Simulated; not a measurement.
# Calculations on H10CO6

## 1. Relaxation

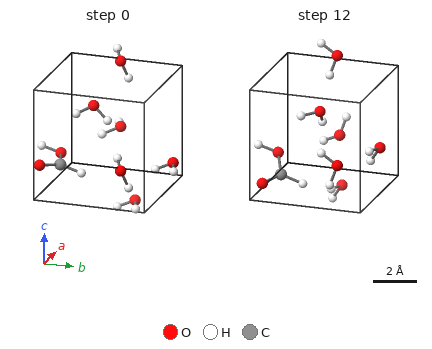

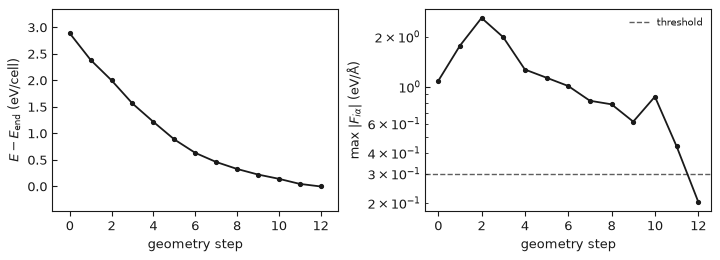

First and last geometry of a relaxation of an amorphous cell of composition H₁₀CO₆, with the history of the run. Style: ball-and-stick. Shown: the cell of the calculation, from a free direction.

The cell holds 4 H2O + 1 HCOOH. The run prepares the start of a later molecular dynamics calculation, from a guessed geometry.

These are results of DFT r2SCAN-D3(BJ), scalar-relativistic, plane waves, PAW, not measurements. Set-up: plane-wave cutoff 500 eV; k-point mesh 1 × 1 × 1; occupations fermi dirac; smearing width 0.02 eV; no spin polarisation; atoms relaxed in a fixed cell; force threshold 0.3 eV/Å; at most 15 steps.

> What do the curves and the structures tell?

It converged. Over 12 geometry steps the energy falls by 2.889 eV per cell of the calculation. The largest force component left free by the constraints goes from 1.1 to 0.2 eV/Å. The largest move is that of an H atom, 1.58 Å along [−2 −2 3]. Largest moves by element: H 1.58 Å, O 1.13 Å, C 0.52 Å. The cell stays as it was. Near-neighbour distances that change, for instance: C–O 1.350 → 1.308 Å, H–O 0.980 → 1.003 Å, C–H 1.096 → 1.116 Å, H–O 0.969 → 0.979 Å. Among the angles between lasting bonds that change: C–O–H 106.0° → 110.9°, H–O–H 104.0° → 100.2°, H–O–H 104.0° → 107.0°.

Limits of the set-up: the program's low-accuracy preset was used; the periodic images lie only 5.5 Å apart, so the values are limited by the cell's size.

## 2. Dynamics

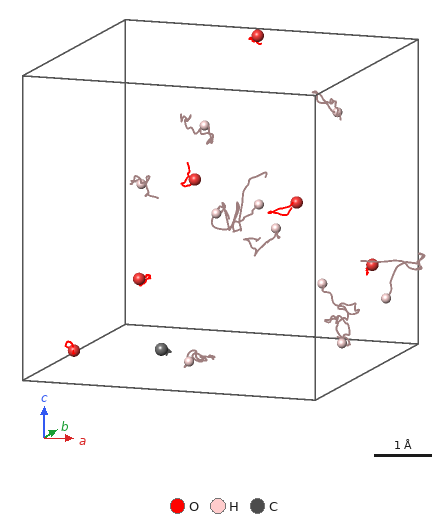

Molecular dynamics of a periodic cell with 4 H2O + 1 HCOOH at 1.191 g/cm³, 90 fs long. Lines trace each atom's path, in the colour of its element; spheres stand at the starting positions. Seen slightly off an axis in the simulation cell.

These are results of DFT r2SCAN-D3(BJ), scalar-relativistic, plane waves, PAW, not measurements. Run with plane-wave cutoff 500 eV; k-point mesh 1 × 1 × 1; Fermi-Dirac smearing 0.02 eV; low-accuracy preset; Langevin thermostat (NVT); set temperature 700 K; time step 0.75 fs; friction 0.02 per fs.

> How do the atoms move?

In the second half of the run the atoms are, in the root-mean-square, this far from where they began (common drift taken out): H 0.57 Å, O 0.31 Å, C 0.25 Å. The heavy atoms stay within a fraction of a molecule's size of their starting places; so short a run doesn't tell a liquid from a solid. The mean temperature in the second half is 634 K (standard deviation 151 K). The potential energy in the second half lies on average 74.0 meV per atom above the first frame.

Limits of the set-up: the program's low-accuracy preset was used; the periodic images lie only 5.5 Å apart, so the values are limited by the cell's size.

Cost: 11 min on 1 thread of AMD EPYC 7R13 Processor (Zen 3), with other jobs on the host, peak memory 0.51 GiB.

## 3. Dynamics

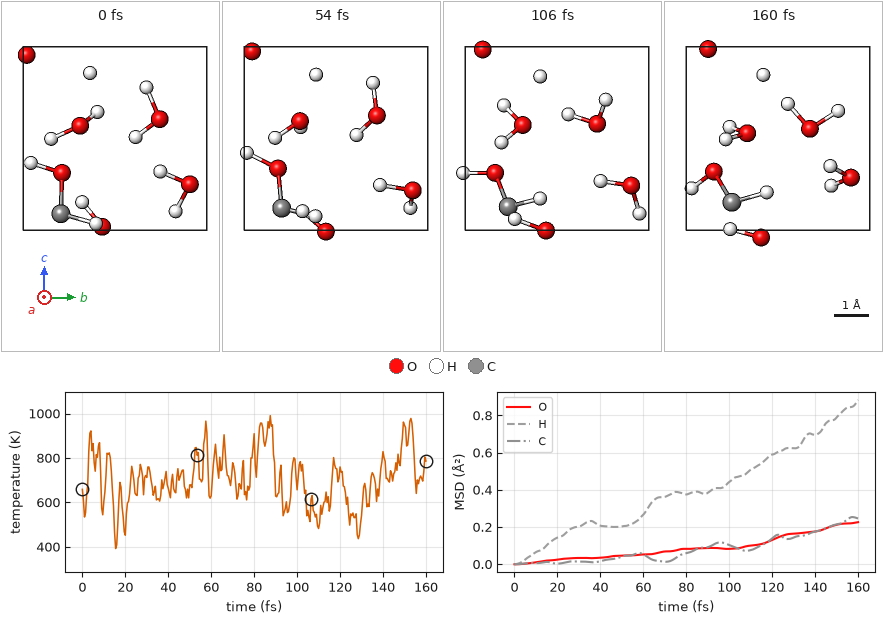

First-principles dynamics of a periodic cell with 4 H2O + 1 HCOOH at 1.191 g/cm³, 160 fs long. It starts from the last geometry of an earlier run, with fresh velocities. Frames and the history of the run. The picture is a ball-and-stick view of the simulation cell, seen along the a axis.

Theory: DFT r2SCAN-D3(BJ), scalar-relativistic, plane waves, PAW. Set-up: plane-wave cutoff 500 eV; k-point mesh 1 × 1 × 1; Fermi-Dirac smearing 0.02 eV; low-accuracy preset; Langevin thermostat (NVT); set temperature 700 K; time step 0.5 fs; friction 0.05 per fs.

The input:
```yaml
accuracy: low
crystal:
  lattice:
    - [5.48148, 0.0, 0.0]
    - [0.0, 5.48148, 0.0]
    - [0.0, 0.0, 5.48148]
  atoms:
    - { symbol: O, position: [0.8524763, 0.30945977, 0.56883167] }
    - { symbol: H, position: [0.72949372, 0.40346591, 0.64391469] }
    - { symbol: H, position: [0.80145779, 0.15152309, 0.4976305] }
    - { symbol: O, position: [1.06863774, 0.42956924, 1.01842072] }
    - { symbol: H, position: [1.00401124, 0.32041756, 1.15277773] }
    - { symbol: H, position: [1.00080684, 0.36358858, 0.85645675] }
    - { symbol: O, position: [0.90345169, 0.90754282, 0.24994601] }
    - { symbol: H, position: [0.81643929, 0.82983157, 0.10314863] }
    - { symbol: H, position: [0.93433148, 0.74623318, 0.31969741] }
    - { symbol: O, position: [0.3437164, 0.74283278, 0.60505126] }
    - { symbol: H, position: [0.34803964, 0.67061548, 0.77783734] }
    - { symbol: H, position: [0.29174079, 0.6120719, 0.50766603] }
    - { symbol: O, position: [0.36320695, 0.21082479, 0.31193128] }
    - { symbol: C, position: [0.46656856, 0.20472614, 0.08978265] }
    - { symbol: O, position: [0.49990521, 0.0180536, -0.04528009] }
    - { symbol: H, position: [0.3811991, 0.04118549, 0.36642813] }
    - { symbol: H, position: [0.55444997, 0.39606796, 0.03593893] }
basis:
  ecutwfc: 500.0
kpoints:
  mp_grid: { grid: [1, 1, 1] }
hamiltonian:
  xc: r2scan
  dispersion: d3bj
scf:
  occupations: { method: fermi_dirac, width: 0.02 }
  lower_state_search: "off"
md:
  timestep: 0.5
  n_steps: 320
  ensemble: nvt_langevin
  temperature: 700.0
  initial_velocities: maxwell_boltzmann
  seed: 971220
  friction: 0.05
```

Launched with:
```bash
dft run input.yaml --threads 1 --pin off --max-ram 3072MiB --backend cpu --events-out ev --progress --plain --runs-dir out
```

> What do the frames and curves show?

Over the second half the temperature averages 705 K (spread ±131 K). The potential energy in the second half lies on average 11.9 meV per atom below the first frame. Root-mean-square distances from the starting positions over the second half, with the common drift of all atoms taken out: H 0.76 Å, C 0.37 Å, O 0.37 Å. The heavy atoms stay within a fraction of a molecule's size of their starting places, while the hydrogen atoms travel further, as molecules turn; so short a run doesn't tell a liquid from a solid.

Limits of the set-up: the program's low-accuracy preset was used; the periodic images lie only 5.5 Å apart, so the values are limited by the cell's size.

The run took 21 min on 1 thread of AMD EPYC 7R13 Processor (Zen 3), on a shared host, peak memory 0.49 GiB.
